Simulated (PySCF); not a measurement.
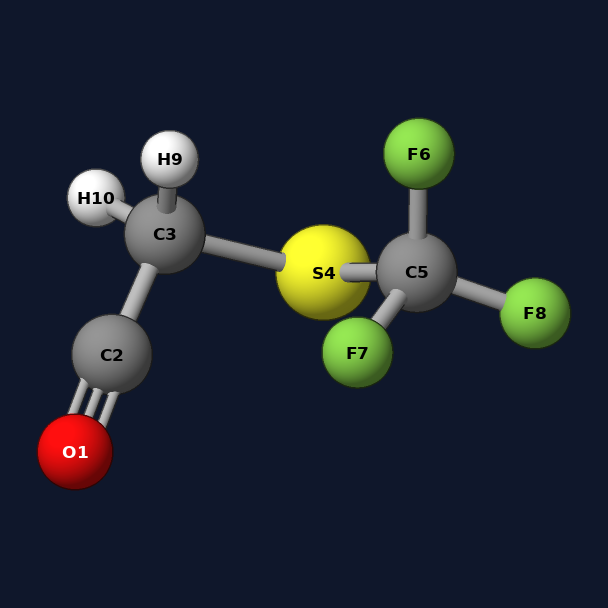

The questions are on isotropic NMR shieldings of the F atoms. State: charge +1, singlet. The geometry was computed by an optimisation with PBE0-D3(BJ)/def2-SVP. No frequency run is at hand to confirm it as a minimum. Properties computed with GIAO PBE0/pcSseg-1 NMR shielding, non-relativistic, IEF-PCM dichloromethane (PySCF 2.14.0).

Give the isotropic NMR shieldings of the F atoms atom by atom.

| atom | σ (ppm) |
| --- | --- |
| F6 | 232.9 |
| F7 | 220.9 |
| F8 | 241.7 |

Time and hardware: the PBE0/pcSseg-1 NMR shielding run behind this (10 atoms in its input) needed 40 s of wall time on one thread (processor not recorded).
